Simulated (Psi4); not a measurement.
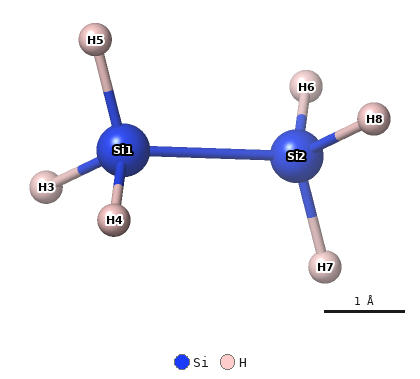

The structure as given in the input (ball-and-stick view, seen at a tilt; atoms are numbered from 1 in the order of the input). Bond lengths as drawn: H–Si 1.49 Å and Si–Si 2.34 Å.

**Excited-state calculation of Si$_{2}$H$_{6}$ (part 1 of 2)**

The run: excited-state calculation of Si$_{2}$H$_{6}$. Method and program: EOM-CCSD/6-31G*, RHF (Psi4 1.11).

The geometry comes from this level: PBE0-D4/def2-TZVP.

## Log
```
Psi4 1.11 release

   => Loading Basis Set <=

    Name: 6-31G*
    Role: ORBITAL
    Keyword: BASIS

         ---------------------------------------------------------
                                   SCF
                              RHF Reference
                        1 Threads,   1525 MiB Core
         ---------------------------------------------------------

  ==> Geometry <==

    Molecular point group: c1
    Full point group: C1

    Geometry (in Bohr), charge = 0, multiplicity = 1:

       Center              X                  Y                   Z               Mass
    ------------   -----------------  -----------------  -----------------  -----------------
         SI          -0.665186671876     0.939763876876    -1.885849113124    27.976926534650
         SI           0.665180528124    -0.939757733124     1.885855256876    27.976926534650
         H            1.554107698124     1.805258436876    -3.378732753124     1.007825032230
         H           -2.124811121876    -0.901018343124    -3.429755363124     1.007825032230
         H           -2.304524081876     3.158113366876    -1.343497713124     1.007825032230
         H            2.130663138124     0.898945786876     3.426548966876     1.007825032230
         H            2.299037728124    -3.162264623124     1.343503856876     1.007825032230
         H           -1.554302811876    -1.799205173124     3.381762456876     1.007825032230

  Running in c1 symmetry.

  Rotational constants: A =      1.43167  B =      0.16934  C =      0.16934 [cm^-1]
  Rotational constants: A =  42920.40305  B =   5076.82377  C =   5076.82214 [MHz]
  Nuclear repulsion =   90.773081169321117

  Charge       = 0
  Multiplicity = 1
  Electrons    = 34
  Nalpha       = 17
  Nbeta        = 17

  ==> Algorithm <==

  SCF Algorithm Type is PK.
  DIIS enabled.
  MOM disabled.
  Fractional occupation disabled.
  Guess Type is SAD.
  Energy threshold   = 1.00e-08
  Density threshold  = 1.00e-08
  Integral threshold = 1.00e-12

  ==> Primary Basis <==

  Basis Set: 6-31G*
    Blend: 6-31G*
    Number of shells: 28
    Number of basis functions: 48
    Number of Cartesian functions: 50
    Spherical Harmonics?: true
    Max angular momentum: 2

  ==> Integral Setup <==

  Using in-core PK algorithm.
   Calculation information:
      Number of atoms:                   8
      Number of AO shells:              28
      Number of primitives:             78
      Number of atomic orbitals:        50
      Number of basis functions:        48

      Integral cutoff                 1.00e-12
      Number of threads:                 1

  Performing in-core PK
  Using 1384152 doubles for integral storage.
  We computed 79394 shell quartets total.
  Whereas there are 82621 unique shell quartets.

  ==> DiskJK: Disk-Based J/K Matrices <==

    J tasked:                  Yes
    K tasked:                  Yes
    wK tasked:                  No
    Memory [MiB]:             1144
    Schwarz Cutoff:          1E-12

  Minimum eigenvalue in the overlap matrix is 6.7317755936E-03.
  Reciprocal condition number of the overlap matrix is 1.6295422334E-03.
    Using symmetric orthogonalization.

  ==> Pre-Iterations <==

  SCF Guess: Superposition of Atomic Densities via on-the-fly atomic UHF (no occupation information).

   -------------------------
    Irrep   Nso     Nmo
   -------------------------
     A         48      48
   -------------------------
    Total      48      48
   -------------------------

  ==> Iterations <==

                        Total Energy        Delta E     RMS |[F,P]|

   @RHF iter SAD:  -580.57077376490383   -5.80571e+02   0.00000e+00
   @RHF iter   1:  -581.26746910934776   -6.96695e-01   3.02760e-03 ADIIS/DIIS
   @RHF iter   2:  -581.29846632011731   -3.09972e-02   9.77731e-04 ADIIS/DIIS
   @RHF iter   3:  -581.30227935158985   -3.81303e-03   2.53147e-04 ADIIS/DIIS
   @RHF iter   4:  -581.30256189600561   -2.82544e-04   3.70163e-05 DIIS
   @RHF iter   5:  -581.30256755402957   -5.65802e-06   4.53910e-06 DIIS
   @RHF iter   6:  -581.30256764632736   -9.22978e-08   5.38562e-07 DIIS
   @RHF iter   7:  -581.30256764714022   -8.12861e-10   5.96464e-08 DIIS
   @RHF iter   8:  -581.30256764715296   -1.27329e-11   9.99041e-09 DIIS
  Energy and wave function converged.

  ==> Post-Iterations <==

    Orbital Energies [Eh]
    ---------------------

    Doubly Occupied:

       1A    -68.752659     2A    -68.752638     3A     -6.119638
       4A     -6.119497     5A     -4.224743     6A     -4.224692
       7A     -4.224692     8A     -4.224623     9A     -4.224623
      10A     -4.224041    11A     -0.757570    12A     -0.677893
      13A     -0.499450    14A     -0.499441    15A     -0.471866
      16A     -0.471856    17A     -0.404582

    Virtual:

      18A      0.140910    19A      0.141820    20A      0.141825
      21A      0.206024    22A      0.207187    23A      0.207196
      24A      0.286434    25A      0.302135    26A      0.374858
      27A      0.374858    28A      0.415696    29A      0.415697
      30A      0.424876    31A      0.432239    32A      0.580011
      33A      0.734818    34A      0.734823    35A      0.818126
      36A      0.878438    37A      0.878439    38A      0.881389
      39A      0.881395    40A      0.927382    41A      0.927389
      42A      1.067594    43A      1.286191    44A      1.416763
      45A      1.416792    46A      1.440247    47A      1.459061
      48A      1.459086

    Final Occupation by Irrep:
              A
    DOCC [    17 ]
    NA   [    17 ]
    NB   [    17 ]

  @RHF Final Energy:  -581.30256764715296

   => Energetics <=

    Nuclear Repulsion Energy =             90.7730811693211166
    One-Electron Energy =                -986.4022913177226428
    Two-Electron Energy =                 314.3266425012486138
    Total Energy =                       -581.3025676471529550

Computation Completed

Properties will be evaluated at   0.000000,   0.000000,   0.000000 [a0]

Properties computed using the SCF density matrix

 Multipole Moments:

 ------------------------------------------------------------------------------------
     Multipole            Electronic (a.u.)      Nuclear  (a.u.)        Total (a.u.)
 ------------------------------------------------------------------------------------

 L = 1.  Multiply by 2.5417464519 to convert [e a0] to [Debye]
 Dipole X            :         -0.0001442            0.0000845           -0.0000596
 Dipole Y            :          0.0001490           -0.0000845            0.0000645
 Dipole Z            :          0.0001543           -0.0000845            0.0000698
 Magnitude           :                                                    0.0001122

 ------------------------------------------------------------------------------------

	total time  =          2 seconds =       0.03 minutes
 MINTS: Wrapper to libmints.

   Calculation information:
      Number of threads:                 1
      Number of atoms:                   8
      Number of AO shells:              28
      Number of SO shells:              28
      Number of primitives:             78
      Number of atomic orbitals:        50
      Number of basis functions:        48

      Number of irreps:                  1
      Integral cutoff                 1.00e-12
      Number of functions per irrep: [  48 ]

 OEINTS: Overlap, kinetic, potential, dipole, and quadrupole integrals
         stored in file 35.

      Computing two-electron integrals...done
      Computed 650241 non-zero two-electron integrals.
        Stored in file 33.

	Wfn Parameters:
	--------------------
	Wavefunction         = CCSD
	Number of irreps     = 1
	Number of MOs        = 48
	Number of active MOs = 38
	AO-Basis             = NONE
	Semicanonical        = false
	Reference            = RHF
	Print Level          = 1

	IRREP	# MOs	# FZDC	# DOCC	# SOCC	# VIRT	# FZVR
	-----	-----	------	------	------	------	------
	 A	   48	    10	    7	    0	    31	    0
	Transforming integrals...
	IWL integrals will be deleted.
	(OO|OO)...
	Presorting SO-basis two-electron integrals.
	Sorting File: SO Ints (nn|nn) nbuckets = 1
	Constructing frozen core operators
	Starting first half-transformation.
	Sorting half-transformed integrals.
	First half integral transformation complete.
	Starting second half-transformation.
	Two-electron integral transformation complete.
	(OO|OV)...
	Starting second half-transformation.
	Two-electron integral transformation complete.
	(OO|VV)...
	Starting second half-transformation.
	Two-electron integral transformation complete.
	(OV|OO)...
	Starting first half-transformation.
	Sorting half-transformed integrals.
	First half integral transformation complete.
	Starting second half-transformation.
	Two-electron integral transformation complete.
	(OV|OV)...
	Starting second half-transformation.
	Two-electron integral transformation complete.
	(OV|VV)...
	Starting second half-transformation.
	Two-electron integral transformation complete.
	(VV|OO)...
	Starting first half-transformation.
	Sorting half-transformed integrals.
	First half integral transformation complete.
	Starting second half-transformation.
	Two-electron integral transformation complete.
	(VV|OV)...
	Starting second half-transformation.
	Two-electron integral transformation complete.
	(VV|VV)...
	Starting second half-transformation.
	Two-electron integral transformation complete.
	Frozen core energy     =   -642.37374823403354

	Size of irrep 0 of <ab|cd> integrals:      0.924 (MW) /      7.388 (MB)
	Total:                                     0.924 (MW) /      7.388 (MB)

	Size of irrep 0 of <ia|bc> integrals:      0.209 (MW) /      1.668 (MB)
	Total:                                     0.209 (MW) /      1.668 (MB)

	Size of irrep 0 of tijab amplitudes:       0.047 (MW) /      0.377 (MB)
	Total:                                     0.047 (MW) /      0.377 (MB)

	Nuclear Rep. energy          =     90.77308116932112
	SCF energy                   =   -581.30256764715296
	One-electron energy          =    -51.83848543858545
	Two-electron energy          =     22.13658485614546
	Reference energy             =   -581.30256764715239

	total time  =          1 seconds =       0.02 minutes
            **************************
            *                        *
            *        CCENERGY        *
            *                        *
            **************************

    Nuclear Rep. energy (wfn)     =   90.773081169321117
    SCF energy          (wfn)     = -581.302567647152955
    Reference energy    (file100) = -581.302567647152387

    Input parameters:
    -----------------
    Wave function   =     CCSD
    Reference wfn   =     RHF
    Brueckner       =     No
    Memory (Mbytes) =     1600.0
    Maxiter         =     50
    R_Convergence   =     1.0e-07
    E_Convergence   =     1.0e-06
    Restart         =     Yes
    DIIS            =     Yes
    AO Basis        =     NONE
    ABCD            =     NEW
    Cache Level     =     2
    Cache Type      =     LOW
    Print Level     =     1
    Num. of threads =     1
    # Amps to Print =     10
    Print MP2 Amps? =     No
    Analyze T2 Amps =     No
    Print Pair Ener =     No
    Local CC        =     No
    SCS-MP2         =     False
    SCSN-MP2        =     False
    SCS-CCSD        =     False

MP2 correlation energy -0.1590150251066153
                Solving CC Amplitude Equations
                ------------------------------
  Iter             Energy              RMS        T1Diag      D1Diag    New D1Diag    D2Diag
  ----     ---------------------    ---------   ----------  ----------  ----------   --------
     0        -0.159015025106615    0.000e+00    0.000000    0.000000    0.000000    0.115096
     1        -0.189454741890871    6.646e-02    0.007790    0.015057    0.015057    0.135853
     2        -0.202043249333692    2.480e-02    0.012571    0.023973    0.023973    0.145423
     3        -0.202555252101317    5.169e-03    0.013872    0.026729    0.026729    0.146146
     4        -0.202587946265260    1.294e-03    0.014164    0.027347    0.027347    0.146244
     5        -0.202592183115818    3.898e-04    0.014254    0.027566    0.027566    0.146228
     6        -0.202590440317876    9.029e-05    0.014268    0.027605    0.027605    0.146219
     7        -0.202590426239253    2.104e-05    0.014269    0.027610    0.027610    0.146218
     8        -0.202590726647994    5.598e-06    0.014269    0.027612    0.027612    0.146219
     9        -0.202590681302046    1.719e-06    0.014269    0.027612    0.027612    0.146219
    10        -0.202590686860972    4.890e-07    0.014269    0.027612    0.027612    0.146219
    11        -0.202590687677362    1.129e-07    0.014269    0.027612    0.027612    0.146219
    12        -0.202590691328278    3.488e-08    0.014269    0.027612    0.027612    0.146219

    Iterations converged.
```

The Psi4 run behind this (8 atoms in its input) took 9.9 s on one thread of Intel Xeon Platinum 8259CL (Skylake/Cascade Lake). Command: `psi4 calc.dat calc.out -n 1`. The host was shared with other jobs.
